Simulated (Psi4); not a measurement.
# C3H7 (methylethyl): UHF/6-311+G(d,p)

Aim: the vertical electron affinity of C3H7 (methylethyl) at UHF/6-311+G**, from 2 runs. The job is set up through a Python script.

The calculation is run with Psi4 1.11.

1 further run of the same task is left out (set aside as unsound or not needed).

**1. The system as given**

The species is C3H7 (10 atoms), meant as a doublet with charge 0. As SMILES, `C[CH]C`. The shape is that of a PBE0-D4/def2-TZVP optimisation.

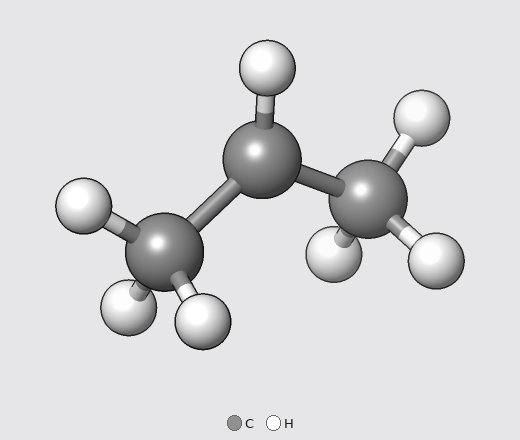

Viewed from a chosen angle; carbon grey, hydrogen white.

**2. Energy and gradient at UHF/6-311+G(d,p)**

The input, c3h7.py:

```python
import psi4

psi4.set_memory('1600 MB')
psi4.set_num_threads(1)
psi4.core.set_output_file('c3h7.out', False)

geom = psi4.geometry("""
0 2
C
C 1 1.480903
C 2 1.480946 1 120.69243
H 1 1.096392 2 111.4187 3 -47.93487
H 1 1.091673 4 108.11374 2 123.67582
H 1 1.101967 5 107.01887 4 -113.72386
H 2 1.084159 1 119.00379 5 23.88601
H 3 1.09645 2 111.42036 7 -145.24352
H 3 1.091566 8 108.11541 2 -123.69202
H 3 1.102037 9 107.01361 8 113.71074
units angstrom
symmetry c1
""")

options = {'reference': 'uhf', 'puream': True, 'e_convergence': 1e-09, 'd_convergence': 1e-08, 'scf_type': 'pk', 'maxiter': 200}
psi4.set_options(options)

result, w = psi4.gradient('scf/6-311+G**', molecule=geom, return_wfn=True)
print('gradient / Eh bohr^-1')
print(result.np.round(6))
print(f'energy = {w.energy():.10f} Eh')
```

On the command line:

```console
$ python c3h7.py
```

c3h7.out:

```text
[...]
  Running in c1 symmetry.
[...]
  Nuclear repulsion =   75.722083616104257
[...]
  Multiplicity = 2
[...]
  Nalpha       = 13
  Nbeta        = 12
[...]
    Number of basis functions: 108
[...]
   @UHF iter   1:  -117.50762689101802   -5.69818e-01   4.46337e-03 ADIIS/DIIS
[...]
   @UHF iter  14:  -117.66754630963518   -4.20641e-12   5.74306e-09 DIIS
[...]
   @S^2 Observed:                7.642566300E-01
[...]
    Orbital Energies [Eh]
    ---------------------
    Alpha Occupied:
       1A    -11.225203     2A    -11.214010     3A    -11.213970
       4A     -1.066989     5A     -0.936720     6A     -0.789854
       7A     -0.620712     8A     -0.600357     9A     -0.565512
      10A     -0.535726    11A     -0.499007    12A     -0.491991
      13A     -0.323874
    Alpha Virtual:
      14A      0.073638    15A      0.088756    16A      0.093673
      17A      0.104461    18A      0.123960    19A      0.129460
      20A      0.134834    21A      0.156634    22A      0.161353
      23A      0.182789    24A      0.196519    25A      0.198352
[...]
  @UHF Final Energy:  -117.66754630963518
   => Energetics <=
    Nuclear Repulsion Energy =             75.7220836161042570
    One-Electron Energy =                -307.1231041736691623
    Two-Electron Energy =                 113.7334742479297063
    Total Energy =                       -117.6675463096351848
  UHF NO Occupations:
  HONO-2 :   11  A 1.9988303
  HONO-1 :   12  A 1.9963483
[...]
 Multipole Moments:
 ------------------------------------------------------------------------------------
     Multipole            Electronic (a.u.)      Nuclear  (a.u.)        Total (a.u.)
 ------------------------------------------------------------------------------------
 L = 1.  Multiply by 2.5417464519 to convert [e a0] to [Debye]
 Dipole X            :          0.1350636           -0.1977489           -0.0626853
 Dipole Y            :          0.7835219           -0.8047478           -0.0212258
 Dipole Z            :          0.4460251           -0.4580966           -0.0120715
 Magnitude           :                                                    0.0672734
[...]
  -Total Gradient:
     Atom            X                  Y                   Z
    ------   -----------------  -----------------  -----------------
       1        0.001975023352     0.001538660804     0.016654873004
       2       -0.001709868686    -0.013344261928    -0.007644241225
       3        0.002012230050     0.015168698027    -0.007073174584
       4        0.002814745682    -0.003764483849    -0.002001873041
       5        0.000352864005     0.004143409940    -0.001900909223
       6       -0.004279588873    -0.002009609163    -0.002338798731
       7       -0.000018955588     0.004552722488     0.002596734060
       8        0.002829584994    -0.003674334876    -0.002229407805
       9        0.000332092110     0.000452771806     0.004471168390
      10       -0.004308127045    -0.003063573250    -0.000534370845
[...]
```

Standard output:

```text
gradient / Eh bohr^-1
[[ 1.9750e-03  1.5390e-03  1.6655e-02]
 [-1.7100e-03 -1.3344e-02 -7.6440e-03]
 [ 2.0120e-03  1.5169e-02 -7.0730e-03]
 [ 2.8150e-03 -3.7640e-03 -2.0020e-03]
 [ 3.5300e-04  4.1430e-03 -1.9010e-03]
 [-4.2800e-03 -2.0100e-03 -2.3390e-03]
 [-1.9000e-05  4.5530e-03  2.5970e-03]
 [ 2.8300e-03 -3.6740e-03 -2.2290e-03]
 [ 3.3200e-04  4.5300e-04  4.4710e-03]
 [-4.3080e-03 -3.0640e-03 -5.3400e-04]]
energy = -117.6675463096 Eh
```

Run time: 12 s. Hardware: 1 thread of AMD EPYC 7R43 (Zen 3), shared host; peak memory 0.44 GiB.

**3. The singlet anion at the same level**

The input, c3h7.xyz:

```xyz
10
C3H7
C     -0.670800     0.774700    -0.789100
C      0.422000    -0.150000    -0.409900
C      0.462500    -0.759500     0.939200
H     -1.652400     0.364700    -0.523700
H     -0.672300     0.993600    -1.858600
H     -0.593400     1.739600    -0.262500
H      1.301400    -0.211400    -1.041000
H     -0.510700    -1.180900     1.217600
H      1.208800    -1.552900     1.010400
H      0.704900    -0.018000     1.717600
```

The input, calc.py:

```python
import psi4

psi4.set_memory(1600000000)
psi4.set_num_threads(1)
psi4.set_output_file('psi4.out', False)

with open('c3h7.xyz') as f:
    atoms = ''.join(f.readlines()[2:])
geom = psi4.geometry('-1 1\n' + atoms + 'symmetry c1\nno_reorient\nno_com')

psi4.set_options({
    'puream': True,
    'e_convergence': 1e-09,
    'd_convergence': 1e-08,
    'scf_type': 'pk',
})

E = psi4.gradient("hf/6-311+G**")
print('gradient / Eh bohr^-1')
print(E.np.round(6))
```

On the command line:

```console
$ python calc.py
```

psi4.out:

```text
[...]
  Running in c1 symmetry.
[...]
  Nuclear repulsion =   75.722075135983431
[...]
  Multiplicity = 1
[...]
  Nalpha       = 13
  Nbeta        = 13
[...]
    Number of basis functions: 108
[...]
   @RHF iter   1:  -117.26729920708506   -3.29491e-01   6.60374e-03 ADIIS/DIIS
[...]
   @RHF iter  15:  -117.58194553271588   -4.94538e-12   4.37192e-09 DIIS
[...]
    Orbital Energies [Eh]
    ---------------------
    Doubly Occupied:
       1A    -11.009675     2A    -11.009662     3A    -10.925303
       4A     -0.809544     5A     -0.719479     6A     -0.530296
       7A     -0.391856     8A     -0.363174     9A     -0.342638
      10A     -0.319487    11A     -0.270478    12A     -0.251562
      13A      0.021285
[...]
  @RHF Final Energy:  -117.58194553271588
   => Energetics <=
    Nuclear Repulsion Energy =             75.7220751359834310
    One-Electron Energy =                -312.7643043036295012
    Two-Electron Energy =                 119.4602836349301924
    Total Energy =                       -117.5819455327158778
[...]
 Multipole Moments:
 ------------------------------------------------------------------------------------
     Multipole            Electronic (a.u.)      Nuclear  (a.u.)        Total (a.u.)
 ------------------------------------------------------------------------------------
 L = 1.  Multiply by 2.5417464519 to convert [e a0] to [Debye]
 Dipole X            :         -2.4939758            2.0191724           -0.4748034
 Dipole Y            :          1.6044668           -1.2738644            0.3306024
 Dipole Z            :          3.0595485           -2.4547542            0.6047942
 Magnitude           :                                                    0.8369661
[...]
  -Total Gradient:
     Atom            X                  Y                   Z
    ------   -----------------  -----------------  -----------------
       1       -0.006977327499    -0.001219968766    -0.008663394942
       2       -0.010687048879     0.026878594307     0.030805226415
       3        0.000289264549    -0.011035807049     0.002262861753
       4        0.005208056016    -0.001748562669     0.001636440567
       5        0.000787077098    -0.000243966882    -0.000687918383
       6        0.008858637312    -0.012607238273    -0.001489678978
       7        0.000839512550    -0.003222167986    -0.003405326853
       8        0.001273717861     0.003531314259    -0.004298896875
       9        0.000716452532    -0.000157399688    -0.000713658131
      10       -0.000308341541    -0.000174797253    -0.015445654573
[...]
```

On the terminal:

```text
gradient / Eh bohr^-1
[[-0.006977 -0.00122  -0.008663]
 [-0.010687  0.026879  0.030805]
 [ 0.000289 -0.011036  0.002263]
 [ 0.005208 -0.001749  0.001636]
 [ 0.000787 -0.000244 -0.000688]
 [ 0.008859 -0.012607 -0.00149 ]
 [ 0.00084  -0.003222 -0.003405]
 [ 0.001274  0.003531 -0.004299]
 [ 0.000716 -0.000157 -0.000714]
 [-0.000308 -0.000175 -0.015446]]
```

Run time: 12 s. Hardware: 1 thread of AMD EPYC 7R43 (Zen 3), shared host; peak memory 0.43 GiB.

**4. What came out**

At UHF/6-311+G**:

| quantity | value |
| --- | --- |
| doublet C3H7: total energy | -117.66755 Eh |
| doublet C3H7: dipole moment | 0.17 D |
| doublet C3H7: HOMO energy (highest over α and β) | -8.81 eV |
| doublet C3H7: LUMO energy (lowest over α and β) | 2.00 eV |
| doublet C3H7: ⟨S²⟩ | 0.764 |
| doublet C3H7: largest force on an atom | 0.867 eV/Å |
| singlet anion: total energy | -117.58195 Eh |
| singlet anion: HOMO energy | 0.58 eV |
| singlet anion: LUMO energy | 5.77 eV |
| singlet anion: HOMO–LUMO gap (to an unbound level, set by the basis) | 5.19 eV |
| singlet anion: largest force on an atom | 2.173 eV/Å |
| vertical electron affinity (to the singlet anion) | -2.329 eV |

In words: The anion lies 2.33 eV (54 kcal/mol) above the neutral: the electron isn't bound at this level, and such a value depends on the basis. Hartree–Fock misses the correlation that binds many anions. The largest force (doublet C3H7) is 0.87 eV/Å: the shape isn't a stationary point for this species at this level. The HOMO (singlet anion) lies at positive energy, 0.58 eV: the electron is unbound at this level or held by a compact basis; values depend on the basis.
